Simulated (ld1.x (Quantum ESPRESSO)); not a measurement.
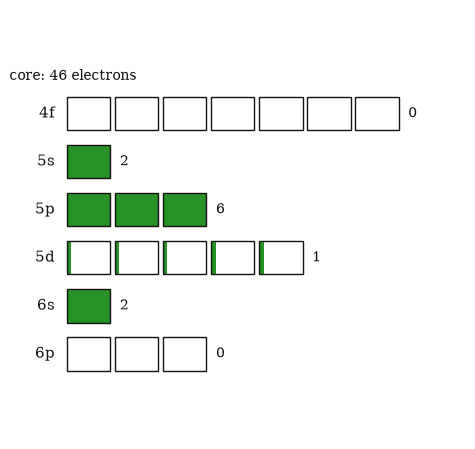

The valence shells of the reference configuration: a box for each of the 2l + 1 orbitals, shaded by the share of the shell that is filled, with the electron count at the right.

## Pseudopotential generation for La (part 1 of 2)

- system: lanthanum (La, Z = 57), core [Kr] 4d10, reference valence 4f0 5s2 5p6 5d1 6s2 6p0, valence charge 11.
- method: PAW potential, PBE, scalar-relativistic, made with ld1.x (Quantum ESPRESSO) 7.5

**Results in brief**

- outcome: generated, but the overlap operator is not positive, so unusable
- configuration tests: test run stopped at test 1 of 7 (negative rho)
- lowest eigenvalue of the overlap operator S in a Bessel basis (separate test): -0.44 (p channel); it is negative, so in a basis up to 400 Ry S is not positive definite
- range over which the phases arctan(r u′/u) at the test radius agree within 0.05 rad (a looser test near the poles than one of phase shifts): s: up to about 2.0 Ry; p: between about -1.0 and 0.1 Ry; d: up to about 4.6 Ry; f: up to about 3.2 Ry
- hardware: 1 CPU thread, shared host
- wall time: 3 s

**Remarks**

The p channel couldn't be tested for ghost states or cutoffs, since the overlap operator isn't positive definite there.

**Input**
```
 &input
   title='La', zed=57., rel=1, dft='PBE', iswitch=3,
   config='[Xe] 4f0 5d1 6s2 6p0',
   nld=4, rlderiv=3.80, eminld=-5.0, emaxld=5.0, deld=0.02
 /
 &inputp
   pseudotype=3, lpaw=.true., tm=.true., lloc=-1, rcloc=2.05,
   nlcc=.true., new_core_ps=.true., rcore=1.25,
   which_augfun='BG', rmatch_augfun=1.35,
   file_pseudopw='La.UPF', file_wfcaegen='ae.wfc', file_wfcncgen='nc.wfc', file_beta='beta', file_chi='chi', file_wfcusgen='us.wfc'
 /
8
5S  1  0   2.00   0.00  2.25  2.90  0.0
6S  2  0   2.00   0.00  2.25  2.90  0.0
5P  2  1   6.00   0.00  3.15  3.50  0.0
6P  3  1   0.00   0.00  3.15  3.50  0.0
5D  3  2   1.00   0.00  2.35  2.75  0.0
5D  3  2   0.00   0.85  2.35  2.75  0.0
4F  4  3   0.00   0.00  1.45  2.00  0.0
4F  4  3   0.00   0.05  1.45  2.00  0.0
 &test
   configts(1)='4f0 5s2 5p6 5d1 6s2 6p0'
 /
```

**Input of the test run**
```
 &input
   title='La', zed=57., rel=1, dft='PBE', iswitch=2,
   config='[Xe] 4f0 5d1 6s2 6p0'
 /
 &test
   file_pseudo='La.UPF', nconf=8,
   configts(1)='4f0 5s2 5p6 5d1 6s2 6p0',
   configts(2)='4f0 5s2 5p6 5d1 6s1 6p0',
   configts(3)='4f0 5s2 5p6 5d1 6s0 6p0',
   configts(4)='4f0 5s2 5p6 5d0 6s0 6p0',
   configts(5)='4f1 5s2 5p6 5d0 6s1 6p0',
   configts(6)='4f0 5s2 5p6 5d1 6s0 6p2',
   configts(7)='4f0 5s2 5p6 5d2 6s1 6p0',
   configts(8)='4f0 5s2 5p6 5d1 6s0 6p1'
 /
```

Launched with:
```bash
ld1.x < La.in > La.out
```

**The program's output**
```
     Program LD1 v.7.5
     --------------------------- All-electron run ----------------------------

     La
     scalar relativistic calculation

     atomic number is 57.00
     dft =PBE   lsd =0 sic =0 latt =0  beta=0.20 tr2=1.0E-14
     Exchange-correlation= PBE
                           (   1   4   3   4   0   0   0)
     mesh =1253 r(mesh) = 100.17801 a.u. xmin = -7.00 dx = 0.01250
     1 Ry =  13.60569312 eV, c = 137.03599908

     n l     nl                  e(Ry)          e(Ha)          e(eV)
     1 0     1S 1( 2.00)     -2848.2624     -1424.1312    -38752.5841
     2 0     2S 1( 2.00)      -453.4136      -226.7068     -6169.0067
     2 1     2P 1( 6.00)      -406.3601      -203.1801     -5528.8112
     3 0     3S 1( 2.00)       -96.9800       -48.4900     -1319.4804
     3 1     3P 1( 6.00)       -81.9569       -40.9784     -1115.0800
     4 0     4S 1( 2.00)       -19.5843        -9.7922      -266.4581
     4 1     4P 1( 6.00)       -14.6996        -7.3498      -199.9978
     3 2     3D 1(10.00)       -60.3798       -30.1899      -821.5086
     5 0     5S 1( 2.00)        -2.8608        -1.4304       -38.9238
     5 1     5P 1( 6.00)        -1.6464        -0.8232       -22.4001
     4 2     4D 1(10.00)        -7.6327        -3.8164      -103.8486
     4 3     4F 1( 0.00)        -0.3194        -0.1597        -4.3451
     5 2     5D 1( 1.00)        -0.2271        -0.1136        -3.0902
     6 0     6S 1( 2.00)        -0.2704        -0.1352        -3.6794
     6 1     6P 1( 0.00)        -0.0994        -0.0497        -1.3518

     final scf error:  7.1E-15 reached in  24 iterations

     Etot =  -16986.577802 Ry,   -8493.288901 Ha, -231114.164786 eV

     Ekin =   17968.644727 Ry,    8984.322364 Ha,  244475.865997 eV
     Encl =  -41108.807198 Ry,  -20554.403599 Ha, -559313.815392 eV
     Eh   =    6559.768131 Ry,    3279.884065 Ha,   89250.192145 eV
     Exc  =    -406.183462 Ry,    -203.091731 Ha,   -5526.407536 eV

     normalization and overlap integrals

     s(1S/1S) =  1.000000  <r> =   0.0251  <r2> =    0.0009  r(max) =   0.0161
     s(2S/2S) =  1.000000  <r> =   0.1074  <r2> =    0.0136  r(max) =   0.0914
     s(2P/2P) =  1.000000  <r> =   0.0942  <r2> =    0.0108  r(max) =   0.0729
     s(3S/3S) =  1.000000  <r> =   0.2852  <r2> =    0.0929  r(max) =   0.2610
     s(3P/3P) =  1.000000  <r> =   0.2832  <r2> =    0.0930  r(max) =   0.2546
     s(4S/4S) =  1.000000  <r> =   0.6542  <r2> =    0.4827  r(max) =   0.6108
     s(4P/4P) =  1.000000  <r> =   0.6931  <r2> =    0.5459  r(max) =   0.6341
     s(3D/3D) =  1.000000  <r> =   0.2600  <r2> =    0.0797  r(max) =   0.2111
     s(5S/5S) =  1.000000  <r> =   1.5570  <r2> =    2.7222  r(max) =   1.4112
     s(5P/5P) =  1.000000  <r> =   1.8039  <r2> =    3.6867  r(max) =   1.5792
     s(4D/4D) =  1.000000  <r> =   0.7675  <r2> =    0.6831  r(max) =   0.6750
     s(4F/4F) =  1.000000  <r> =   1.1808  <r2> =    1.8762  r(max) =   0.7460
     s(5D/5D) =  1.000000  <r> =   3.0007  <r2> =   10.8668  r(max) =   2.2132
     s(6S/6S) =  1.000000  <r> =   4.4227  <r2> =   22.1303  r(max) =   3.8361
     s(6P/6P) =  1.000000  <r> =   5.9851  <r2> =   41.0268  r(max) =   4.9256

     ------------------------ End of All-electron run ------------------------

     --------------------- Generating PAW atomic setup --------------------

      Generating local potential from pseudized AE potential:
      Matching radius rcloc =   2.0500

      Local pseudo, rcloc= 2.028 Estimated cut-off energy=     6.08 Ry

      Computing core charge for nlcc:

       r > 1.26 : true rho core
      Core charge pseudized with two Bessel functions
      Integrated core pseudo-charge :  16.24
      Wfc-us  5S rcutus= 2.878  Estimated cut-off energy=     6.94 Ry
      Wfc-us  6S rcutus= 2.878  Estimated cut-off energy=    14.13 Ry
      Wfc-us  5P rcutus= 3.515  Estimated cut-off energy=     7.20 Ry
      Wfc-us  6P rcutus= 3.515  Estimated cut-off energy=    13.49 Ry
      Wfc-us  5D rcutus= 2.737  Estimated cut-off energy=    15.13 Ry
      Wfc-us  5D rcutus= 2.737  Estimated cut-off energy=    20.42 Ry
      Wfc-us  4F rcutus= 1.978  Estimated cut-off energy=    40.79 Ry
      Wfc-us  4F rcutus= 1.978  Estimated cut-off energy=    50.43 Ry

     Required augmentation: BG   radius:    1.350000
     Message from routine us2paw:
     WARNING: using Bloechl style augmentation functions is not a good idea, as analytical overlap are not implemented in pwscf: use BESSEL or GAUSS instead.
     Message from routine us2paw:
     WARNING: using Bloechl style augmentation functions is not a good idea, as analytical overlap are not implemented in pwscf: use BESSEL or GAUSS instead.
     Message from routine us2paw:
     WARNING: using Bloechl style augmentation functions is not a good idea, as analytical overlap are not implemented in pwscf: use BESSEL or GAUSS instead.
     Message from routine us2paw:
     WARNING: using Bloechl style augmentation functions is not a good idea, as analytical overlap are not implemented in pwscf: use BESSEL or GAUSS instead.
     Message from routine us2paw:
     WARNING: using Bloechl style augmentation functions is not a good idea, as analytical overlap are not implemented in pwscf: use BESSEL or GAUSS instead.
     Message from routine us2paw:
     WARNING: using Bloechl style augmentation functions is not a good idea, as analytical overlap are not implemented in pwscf: use BESSEL or GAUSS instead.
     Message from routine us2paw:
     WARNING: using Bloechl style augmentation functions is not a good idea, as analytical overlap are not implemented in pwscf: use BESSEL or GAUSS instead.
     Message from routine us2paw:
     WARNING: using Bloechl style augmentation functions is not a good idea, as analytical overlap are not implemented in pwscf: use BESSEL or GAUSS instead.
     Message from routine us2paw:
     WARNING: using Bloechl style augmentation functions is not a good idea, as analytical overlap are not implemented in pwscf: use BESSEL or GAUSS instead.
     Message from routine us2paw:
     WARNING: using Bloechl style augmentation functions is not a good idea, as analytical overlap are not implemented in pwscf: use BESSEL or GAUSS instead.
     Message from routine us2paw:
     WARNING: using Bloechl style augmentation functions is not a good idea, as analytical overlap are not implemented in pwscf: use BESSEL or GAUSS instead.
     Message from routine us2paw:
     WARNING: using Bloechl style augmentation functions is not a good idea, as analytical overlap are not implemented in pwscf: use BESSEL or GAUSS instead.
     Message from routine us2paw:
     WARNING: using Bloechl style augmentation functions is not a good idea, as analytical overlap are not implemented in pwscf: use BESSEL or GAUSS instead.
     Message from routine us2paw:
     WARNING: using Bloechl style augmentation functions is not a good idea, as analytical overlap are not implemented in pwscf: use BESSEL or GAUSS instead.
     Message from routine us2paw:
     WARNING: using Bloechl style augmentation functions is not a good idea, as analytical overlap are not implemented in pwscf: use BESSEL or GAUSS instead.
     Message from routine us2paw:
     WARNING: using Bloechl style augmentation functions is not a good idea, as analytical overlap are not implemented in pwscf: use BESSEL or GAUSS instead.
     Message from routine us2paw:
     WARNING: using Bloechl style augmentation functions is not a good idea, as analytical overlap are not implemented in pwscf: use BESSEL or GAUSS instead.
     Message from routine us2paw:
     WARNING: using Bloechl style augmentation functions is not a good idea, as analytical overlap are not implemented in pwscf: use BESSEL or GAUSS instead.
     Message from routine us2paw:
     WARNING: using Bloechl style augmentation functions is not a good idea, as analytical overlap are not implemented in pwscf: use BESSEL or GAUSS instead.
     Message from routine us2paw:
     WARNING: using Bloechl style augmentation functions is not a good idea, as analytical overlap are not implemented in pwscf: use BESSEL or GAUSS instead.
     Message from routine us2paw:
     WARNING: using Bloechl style augmentation functions is not a good idea, as analytical overlap are not implemented in pwscf: use BESSEL or GAUSS instead.
     Message from routine us2paw:
     WARNING: using Bloechl style augmentation functions is not a good idea, as analytical overlap are not implemented in pwscf: use BESSEL or GAUSS instead.
     Message from routine us2paw:
     WARNING: using Bloechl style augmentation functions is not a good idea, as analytical overlap are not implemented in pwscf: use BESSEL or GAUSS instead.
     Message from routine us2paw:
     WARNING: using Bloechl style augmentation functions is not a good idea, as analytical overlap are not implemented in pwscf: use BESSEL or GAUSS instead.
     Message from routine us2paw:
     WARNING: using Bloechl style augmentation functions is not a good idea, as analytical overlap are not implemented in pwscf: use BESSEL or GAUSS instead.
     Message from routine us2paw:
     WARNING: using Bloechl style augmentation functions is not a good idea, as analytical overlap are not implemented in pwscf: use BESSEL or GAUSS instead.
     Message from routine us2paw:
     WARNING: using Bloechl style augmentation functions is not a good idea, as analytical overlap are not implemented in pwscf: use BESSEL or GAUSS instead.
     Message from routine us2paw:
     WARNING: using Bloechl style augmentation functions is not a good idea, as analytical overlap are not implemented in pwscf: use BESSEL or GAUSS instead.
     Message from routine us2paw:
     WARNING: using Bloechl style augmentation functions is not a good idea, as analytical overlap are not implemented in pwscf: use BESSEL or GAUSS instead.
     Gaussians generated with zeta:    18.141289

     Estimated PAW energy = -457.874084 Ryd

     The PAW screened D coefficients
     4.17948     4.24882     0.00000     0.00000     0.00000     0.00000
     0.00000     0.00000
     4.24882     3.22632     0.00000     0.00000     0.00000     0.00000
     0.00000     0.00000
     0.00000     0.00000    -0.59296     1.14609     0.00000     0.00000
     0.00000     0.00000
     0.00000     0.00000     1.14609     1.46940     0.00000     0.00000
     0.00000     0.00000
     0.00000     0.00000     0.00000     0.00000     0.24801     0.24555
     0.00000     0.00000
     0.00000     0.00000     0.00000     0.00000     0.24555     0.24924
     0.00000     0.00000
     0.00000     0.00000     0.00000     0.00000     0.00000     0.00000
    -1.13389    -0.56527
     0.00000     0.00000     0.00000     0.00000     0.00000     0.00000
    -0.56527    -0.28028

     The PAW descreened D coefficients (US)
     0.99970    -4.65173     0.00000     0.00000     0.00000     0.00000
     0.00000     0.00000
    -4.65173    -4.78978     0.00000     0.00000     0.00000     0.00000
     0.00000     0.00000
     0.00000     0.00000    11.29866    -4.41443     0.00000     0.00000
     0.00000     0.00000
     0.00000     0.00000    -4.41443    -8.42280     0.00000     0.00000
     0.00000     0.00000
     0.00000     0.00000     0.00000     0.00000     0.20905     0.25926
     0.00000     0.00000
     0.00000     0.00000     0.00000     0.00000     0.25926     0.28102
     0.00000     0.00000
     0.00000     0.00000     0.00000     0.00000     0.00000     0.00000
    13.22309     7.57791
     0.00000     0.00000     0.00000     0.00000     0.00000     0.00000
     7.57791     4.35716

     ------------------- End of pseudopotential generation -------------------
```

(Continued in part 2.)
